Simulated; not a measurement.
## Geometry relaxation of C2H5AlBCl

The run: geometry relaxation of C2H5AlBCl. Method and program: RKS CAM-B3LYP-D4/def2-SVP.

Figures and captions count atoms from 1; the log counts them from 0 in places.

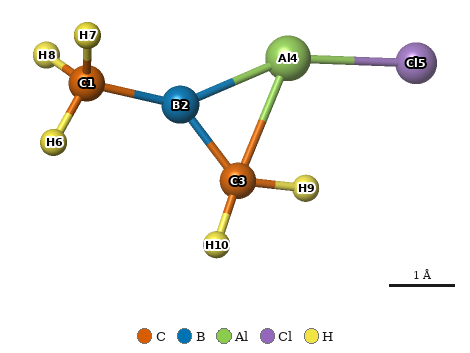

**Figure 1.** The input geometry (ball-and-stick view, seen at a tilt; atoms are numbered from 1 in the order of the input). Sticks mark near contacts.

The input:
```yaml
crystal:
  periodic: [false, false, false]
  atoms:
    - { symbol: C, position_ang: [-1.204601, -1.245347, 0.384723] }
    - { symbol: B, position_ang: [-0.221255, -0.096662, -0.010374] }
    - { symbol: C, position_ang: [1.202969, 0.232733, 0.193041] }
    - { symbol: Al, position_ang: [-0.012977, 1.64916, -0.970741] }
    - { symbol: Cl, position_ang: [1.01658, 3.365359, -1.691077] }
    - { symbol: H, position_ang: [-0.669996, -2.057295, 0.92476] }
    - { symbol: H, position_ang: [-2.01409, -0.875454, 1.04819] }
    - { symbol: H, position_ang: [-1.698835, -1.694808, -0.501067] }
    - { symbol: H, position_ang: [1.808678, 1.11256, -0.137661] }
    - { symbol: H, position_ang: [1.876628, -0.441247, 0.763106] }
basis:
  gaussian: { orbitals: def2-SVP }
hamiltonian:
  xc: { name: CAM-B3LYP }
  dispersion: d4
output:
  forces: true
relax:
  f_tol: 0.003
  max_steps: 120
```

Run as:
```bash
dft run input.yaml --threads 1 --pin off --max-ram 2560MiB --backend cpu --events-out ev --progress --plain --runs-dir out
```

What the program printed:
```
The last accepted step is kept in [file] (removed where the run ends without a failure and the disk answers)
Engine: dft, x86_64-unknown-linux-gnu
Functional definition: CAM-B3LYP
  parameter alpha = 0.19
  parameter beta = 0.46
  parameter omega = 0.33/bohr
  parameter ac = 0.81
  exchange = (1 - alpha - beta)*b88_x + beta*b88_x_sr(omega) + alpha*exact_x + beta*exact_x_lr(omega)
  correlation = (1 - ac)*vwn5_c + ac*lyp_c
1113 factors; integrals over basis functions are off by at most 2.6e-4 eV
376 factors; integrals over basis functions are off by at most 6.1e-7 eV
mean field evaluation 1: about -21934.4452 eV, gradient 5.3e1 eV
mean field evaluation 2: about -21928.7931 eV, gradient 6.6e1 eV
mean field evaluation 4: about -21942.2861 eV, gradient 3.3e0 eV
mean field evaluation 8: about -21942.3353 eV, gradient 7.3e-2 eV
mean field evaluation 16: about -21942.3353 eV, gradient 4.6e-5 eV
mean field -21942.33533692 eV, -806.3659505827 hartree, gradient 4.6e-5 eV, S^2 0.000000; 0 other end points of the search recorded, 0 dependent functions left out
the calculation of the forces begins
reference -21942.33546134 eV, -806.3659551549 hartree; 26, 26 occupied and 77, 77 virtual orbitals, 1113 factors
relax step   1: F+E_penalty+E_count = -21942.51427730 eV  Δ(F+E_penalty+E_count) = +0.000e0 eV  max|allowed force component| = 4.645e-1 eV/Å  Δτ_max = 0.0000 Å  (28 SCF iters, accepted)
these checks for a lower state are left out or cut short: starts, cluster_reference, orbital_swaps, neighbouring_geometries, increment
1113 factors; integrals over basis functions are off by at most 2.5e-4 eV
376 factors; integrals over basis functions are off by at most 5.8e-7 eV
mean field -21942.35705224 eV, -806.3667486061 hartree, gradient 1.4e-5 eV, S^2 0.000000; 0 other end points of the search recorded, 0 dependent functions left out
[... from here on the field's lines of each further geometry are left out, up to the last ...]
relax step   2: F+E_penalty+E_count = -21942.53650643 eV  Δ(F+E_penalty+E_count) = -2.223e-2 eV  max|allowed force component| = 1.730e-1 eV/Å  Δτ_max = 0.0221 Å  (33 SCF iters, accepted)
relax step   3: F+E_penalty+E_count = -21942.54067056 eV  Δ(F+E_penalty+E_count) = -4.164e-3 eV  max|allowed force component| = 1.038e-1 eV/Å  Δτ_max = 0.0159 Å  (33 SCF iters, accepted)
relax step   4: F+E_penalty+E_count = -21942.53943186 eV  Δ(F+E_penalty+E_count) = +1.239e-3 eV  max|allowed force component| = 2.220e-1 eV/Å  Δτ_max = 0.0401 Å  (33 SCF iters, rejected (line search))
relax step   5: F+E_penalty+E_count = -21942.54271232 eV  Δ(F+E_penalty+E_count) = -2.042e-3 eV  max|allowed force component| = 7.595e-2 eV/Å  Δτ_max = 0.0191 Å  (33 SCF iters, accepted)
relax step   6: F+E_penalty+E_count = -21942.54287538 eV  Δ(F+E_penalty+E_count) = -1.631e-4 eV  max|allowed force component| = 4.274e-2 eV/Å  Δτ_max = 0.0134 Å  (33 SCF iters, accepted)
relax step   7: F+E_penalty+E_count = -21942.54316068 eV  Δ(F+E_penalty+E_count) = -2.853e-4 eV  max|allowed force component| = 9.047e-3 eV/Å  Δτ_max = 0.0066 Å  (27 SCF iters, accepted)
relax step   8: F+E_penalty+E_count = -21942.54317919 eV  Δ(F+E_penalty+E_count) = -1.852e-5 eV  max|allowed force component| = 5.463e-3 eV/Å  Δτ_max = 0.0022 Å  (22 SCF iters, accepted)
relax step   9: F+E_penalty+E_count = -21942.54320023 eV  Δ(F+E_penalty+E_count) = -2.104e-5 eV  max|allowed force component| = 4.055e-3 eV/Å  Δτ_max = 0.0064 Å  (25 SCF iters, accepted)
relax step  10: F+E_penalty+E_count = -21942.54320925 eV  Δ(F+E_penalty+E_count) = -9.022e-6 eV  max|allowed force component| = 4.914e-3 eV/Å  Δτ_max = 0.0043 Å  (25 SCF iters, accepted)
relax step  11: F+E_penalty+E_count = -21942.54322054 eV  Δ(F+E_penalty+E_count) = -1.129e-5 eV  max|allowed force component| = 5.399e-3 eV/Å  Δτ_max = 0.0076 Å  (25 SCF iters, accepted)
the calculation of the forces begins
reference -21942.36395230 eV, -806.3670021785 hartree; 26, 26 occupied and 77, 77 virtual orbitals, 1113 factors
relax step  12: F+E_penalty+E_count = -21942.54322548 eV  Δ(F+E_penalty+E_count) = -4.945e-6 eV  max|allowed force component| = 2.695e-3 eV/Å  Δτ_max = 0.0045 Å  (25 SCF iters, accepted)
1113 factors; integrals over basis functions are off by at most 2.5e-4 eV
376 factors; integrals over basis functions are off by at most 5.4e-7 eV
mean field evaluation 96: about -21942.3638 eV, gradient 6.3e-2 eV
```

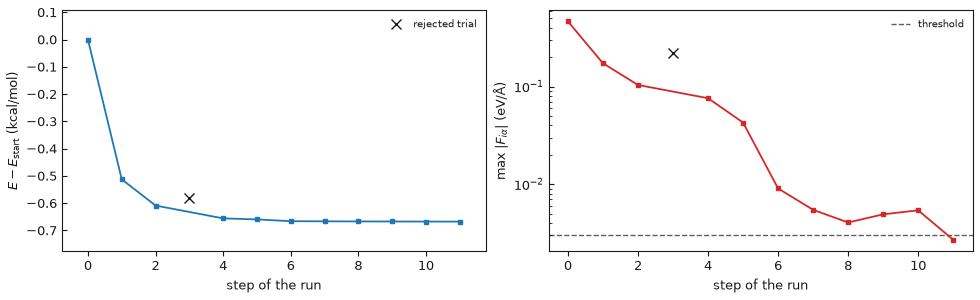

**Figure 2.** Progress of the relaxation, step by step (the first geometry is step 0 here and step 1 in the log).

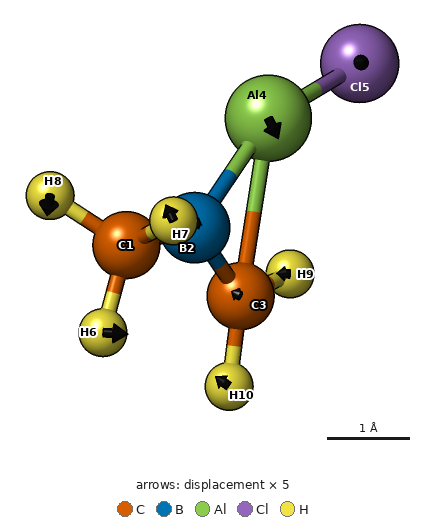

**Figure 3.** The starting structure with the displacements as black arrows, magnified 5 times (ball-and-stick view, seen at a tilt). The two geometries are laid on each other by the best rigid fit. The energy falls by 0.67 kcal/mol in 11 geometry steps. Largest force component: 0.46 eV/Å at the start, 0.0027 eV/Å at the end. The line search rejected the trial step at point 3 (counted from 0) and went back. H6 moves most after the best rigid fit: 0.064 Å. Largest moves by element: H 0.064 Å, Al 0.060 Å, Cl 0.038 Å, C 0.028 Å, B 0.028 Å. Among the contacts that change: C3–Al4 2.200 → 2.146 Å, B2–Al4 2.003 → 1.968 Å, Al4–Cl5 2.127 → 2.098 Å, B2–C3 1.476 → 1.465 Å. Among the angles that change: B2–Al4–Cl5 156.3° → 160.4°, C3–Al4–Cl5 115.5° → 118.9°, C1–B2–Al4 145.8° → 149.0°. (Atoms are counted from 1 in the order of the input.)

```
mean field -21942.36382893 eV, -806.3669976449 hartree, gradient 1.8e-5 eV, S^2 0.000000; 1 other end points of the search recorded, 0 dependent functions left out
the calculation of the forces begins
reference -21942.36395230 eV, -806.3670021785 hartree; 26, 26 occupied and 77, 77 virtual orbitals, 1113 factors
Total energy: -21942.54334885 eV, -806.3735948802 hartree
Atom 0 at    -1.196816    -1.235187     0.390319 Å, force    -0.000369     0.000719    -0.000971 eV/Å
Atom 1 at    -0.236585    -0.075232    -0.019489 Å, force     0.000588    -0.002239     0.000884 eV/Å
Atom 2 at     1.185702     0.217231     0.177249 Å, force     0.000982     0.002695    -0.000457 eV/Å
Atom 3 at     0.033535     1.646956    -0.932897 Å, force     0.000183     0.000509    -0.000224 eV/Å
Atom 4 at     0.986079     3.365203    -1.669128 Å, force    -0.000168     0.001261    -0.000620 eV/Å
Atom 5 at    -0.665920    -2.009526     0.968014 Å, force    -0.000106     0.000363    -0.000272 eV/Å
Atom 6 at    -2.032614    -0.867413     1.005754 Å, force     0.000864    -0.000355    -0.000204 eV/Å
Atom 7 at    -1.643451    -1.718499    -0.492603 Å, force     0.000201     0.000171     0.001021 eV/Å
Atom 8 at     1.797670     1.082924    -0.153542 Å, force    -0.001164    -0.002589     0.000635 eV/Å
Atom 9 at     1.855501    -0.457459     0.729223 Å, force    -0.001011    -0.000534     0.000208 eV/Å
Dipole moment:    -0.034482     0.033025    -0.028558 e Å
```

Trajectory as extended XYZ (Å, eV, eV/Å), 10 of the 12 frames kept, from step=1 to step=12:
```
10
Properties=species:S:1:pos:R:3:forces:R:3 step=1 energy=-21942.51428
C    -1.2046   -1.2453    0.3847   -0.0997  -0.1973   0.0937
B    -0.2213   -0.0967   -0.0104    0.4645   0.3264  -0.0549
C     1.2030    0.2327    0.1930   -0.2008  -0.0996  -0.0001
Al   -0.0130    1.6492   -0.9707    0.3156   0.0655   0.0506
Cl    1.0166    3.3654   -1.6911   -0.2304  -0.3217   0.1252
H    -0.6700   -2.0573    0.9248   -0.1517   0.2236  -0.1469
H    -2.0141   -0.8755    1.0482    0.2158  -0.0859  -0.1740
H    -1.6988   -1.6948   -0.5011    0.1429   0.1245   0.2185
H     1.8087    1.1126   -0.1377   -0.2450  -0.2484   0.0683
H     1.8766   -0.4412    0.7631   -0.2112   0.2128  -0.1804
10
Properties=species:S:1:pos:R:3:forces:R:3 step=2 energy=-21942.53651
C    -1.1974   -1.2386    0.3841   -0.0232  -0.0778   0.0499
B    -0.2188   -0.0896   -0.0108    0.0816   0.1730  -0.0798
C     1.1960    0.2268    0.1941   -0.0680  -0.0245  -0.0223
Al   -0.0019    1.6466   -0.9632    0.1308  -0.0842   0.0908
Cl    0.9991    3.3532   -1.6850   -0.0687  -0.0730   0.0230
H    -0.6674   -2.0428    0.9259   -0.0408   0.0615  -0.0393
H    -2.0063   -0.8699    1.0380    0.0535  -0.0224  -0.0502
H    -1.6815   -1.6882   -0.4992    0.0372   0.0352   0.0545
H     1.7987    1.0978   -0.1388   -0.0561  -0.0561   0.0211
H     1.8626   -0.4465    0.7578   -0.0464   0.0683  -0.0476
10
Properties=species:S:1:pos:R:3:forces:R:3 step=3 energy=-21942.54067
C    -1.1949   -1.2350    0.3844    0.0279  -0.0177   0.0094
B    -0.2199   -0.0844   -0.0145   -0.1038   0.0445  -0.0427
C     1.1937    0.2208    0.1888   -0.0111   0.0211   0.0114
Al    0.0108    1.6416   -0.9551    0.0580  -0.0683   0.0544
Cl    0.9861    3.3502   -1.6848   -0.0047   0.0163  -0.0100
H    -0.6658   -2.0331    0.9298    0.0038  -0.0110   0.0088
H    -2.0057   -0.8662    1.0313   -0.0116   0.0078   0.0032
H    -1.6728   -1.6875   -0.4975   -0.0076  -0.0070  -0.0131
H     1.7951    1.0942   -0.1311    0.0237   0.0180  -0.0198
H     1.8565   -0.4515    0.7515    0.0253  -0.0036  -0.0014
10
Properties=species:S:1:pos:R:3:forces:R:3 step=5 energy=-21942.54271
C    -1.1952   -1.2359    0.3867    0.0247   0.0265  -0.0043
B    -0.2316   -0.0752   -0.0151   -0.0759  -0.0176  -0.0106
C     1.1857    0.2242    0.1893    0.0142  -0.0266  -0.0153
Al    0.0267    1.6421   -0.9446    0.0186  -0.0016   0.0141
Cl    0.9878    3.3538   -1.6841    0.0020   0.0107  -0.0070
H    -0.6599   -2.0253    0.9381    0.0058  -0.0177   0.0129
H    -2.0139   -0.8726    1.0265   -0.0119   0.0023   0.0060
H    -1.6634   -1.6966   -0.4964   -0.0049  -0.0072  -0.0082
H     1.7966    1.0892   -0.1397    0.0110   0.0223   0.0015
H     1.8503   -0.4546    0.7421    0.0166   0.0089   0.0109
10
Properties=species:S:1:pos:R:3:forces:R:3 step=6 energy=-21942.54287
C    -1.1955   -1.2373    0.3894   -0.0009   0.0292  -0.0279
B    -0.2416   -0.0706   -0.0196    0.0162  -0.0107   0.0159
C     1.1819    0.2197    0.1780   -0.0112   0.0079   0.0427
Al    0.0381    1.6460   -0.9386   -0.0044  -0.0015  -0.0100
Cl    0.9935    3.3585   -1.6851   -0.0034  -0.0051   0.0060
H    -0.6554   -2.0199    0.9467    0.0030  -0.0016   0.0023
H    -2.0198   -0.8769    1.0246    0.0020  -0.0017  -0.0025
H    -1.6581   -1.7064   -0.4929   -0.0021  -0.0059   0.0066
H     1.7935    1.0931   -0.1334   -0.0045  -0.0132  -0.0139
H     1.8465   -0.4572    0.7339    0.0053   0.0026  -0.0193
10
Properties=species:S:1:pos:R:3:forces:R:3 step=7 energy=-21942.54316
C    -1.1958   -1.2364    0.3882    0.0004   0.0070  -0.0022
B    -0.2384   -0.0724   -0.0174    0.0024  -0.0022   0.0008
C     1.1831    0.2215    0.1834   -0.0033  -0.0090   0.0008
Al    0.0355    1.6444   -0.9391   -0.0019   0.0006   0.0004
Cl    0.9902    3.3581   -1.6829    0.0006   0.0011   0.0002
H    -0.6586   -2.0201    0.9470    0.0003  -0.0006   0.0016
H    -2.0203   -0.8744    1.0221   -0.0020  -0.0003   0.0002
H    -1.6581   -1.7056   -0.4940    0.0003  -0.0013  -0.0008
H     1.7950    1.0901   -0.1391   -0.0014   0.0012  -0.0010
H     1.8505   -0.4562    0.7347    0.0046   0.0036   0.0001
10
Properties=species:S:1:pos:R:3:forces:R:3 step=8 energy=-21942.54318
C    -1.1960   -1.2362    0.3882   -0.0009   0.0014   0.0013
B    -0.2378   -0.0731   -0.0172    0.0017  -0.0010  -0.0001
C     1.1837    0.2209    0.1831   -0.0027  -0.0055  -0.0011
Al    0.0350    1.6442   -0.9388   -0.0001   0.0013   0.0009
Cl    0.9894    3.3585   -1.6816    0.0002   0.0009  -0.0002
H    -0.6598   -2.0195    0.9487   -0.0003   0.0001   0.0008
H    -2.0214   -0.8734    1.0206   -0.0010  -0.0001  -0.0006
H    -1.6572   -1.7064   -0.4941    0.0007  -0.0006  -0.0009
H     1.7948    1.0897   -0.1402    0.0000   0.0014  -0.0009
H     1.8522   -0.4559    0.7342    0.0023   0.0018   0.0007
10
Properties=species:S:1:pos:R:3:forces:R:3 step=10 energy=-21942.54321
C    -1.1967   -1.2356    0.3891   -0.0012  -0.0025   0.0036
B    -0.2367   -0.0744   -0.0173   -0.0004  -0.0023  -0.0003
C     1.1852    0.2187    0.1807    0.0028   0.0049  -0.0021
Al    0.0345    1.6449   -0.9359    0.0005   0.0025  -0.0002
Cl    0.9872    3.3613   -1.6764   -0.0004  -0.0001   0.0001
H    -0.6638   -2.0154    0.9577   -0.0008   0.0011  -0.0007
H    -2.0271   -0.8702    1.0134    0.0010  -0.0005  -0.0015
H    -1.6510   -1.7114   -0.4939    0.0010   0.0004   0.0002
H     1.7954    1.0873   -0.1456    0.0004  -0.0017   0.0002
H     1.8561   -0.4561    0.7311   -0.0029  -0.0019   0.0006
10
Properties=species:S:1:pos:R:3:forces:R:3 step=11 energy=-21942.54322
C    -1.1969   -1.2353    0.3899   -0.0010   0.0000   0.0011
B    -0.2365   -0.0749   -0.0181    0.0000  -0.0023   0.0000
C     1.1858    0.2174    0.1788    0.0033   0.0054  -0.0019
Al    0.0343    1.6462   -0.9337   -0.0006   0.0009  -0.0003
Cl    0.9855    3.3640   -1.6727    0.0001  -0.0008   0.0007
H    -0.6656   -2.0119    0.9642   -0.0002   0.0010  -0.0007
H    -2.0308   -0.8683    1.0083    0.0011  -0.0009  -0.0010
H    -1.6461   -1.7154   -0.4935    0.0003   0.0001   0.0011
H     1.7969    1.0845   -0.1501   -0.0004  -0.0018   0.0004
H     1.8565   -0.4573    0.7297   -0.0025  -0.0016   0.0005
10
Properties=species:S:1:pos:R:3:forces:R:3 step=12 energy=-21942.54323
C    -1.1968   -1.2352    0.3903   -0.0004   0.0007  -0.0010
B    -0.2366   -0.0752   -0.0195    0.0006  -0.0022   0.0009
C     1.1857    0.2172    0.1772    0.0010   0.0027  -0.0005
Al    0.0335    1.6470   -0.9329    0.0002   0.0005  -0.0002
Cl    0.9861    3.3652   -1.6691   -0.0002   0.0013  -0.0006
H    -0.6659   -2.0095    0.9680   -0.0001   0.0004  -0.0003
H    -2.0326   -0.8674    1.0058    0.0009  -0.0004  -0.0002
H    -1.6435   -1.7185   -0.4926    0.0002   0.0002   0.0010
H     1.7977    1.0829   -0.1535   -0.0012  -0.0026   0.0006
H     1.8555   -0.4575    0.7292   -0.0010  -0.0005   0.0002
```

Results in brief:

```json
{"quantity": "outcome", "value": "converged"}
{"quantity": "total energy", "value": "−21942.5433 eV"}
{"quantity": "mean-field energy", "value": "−21942.3640 eV"}
{"quantity": "largest force (length of the vector) at the end", "value": "0.003 eV/Å"}
{"quantity": "hardware", "value": "1 thread of AMD EPYC (Zen 5), 32 GiB of memory available, shared host"}
{"quantity": "wall time", "value": "31 s"}
{"quantity": "peak memory", "value": "0.28 GiB"}
```
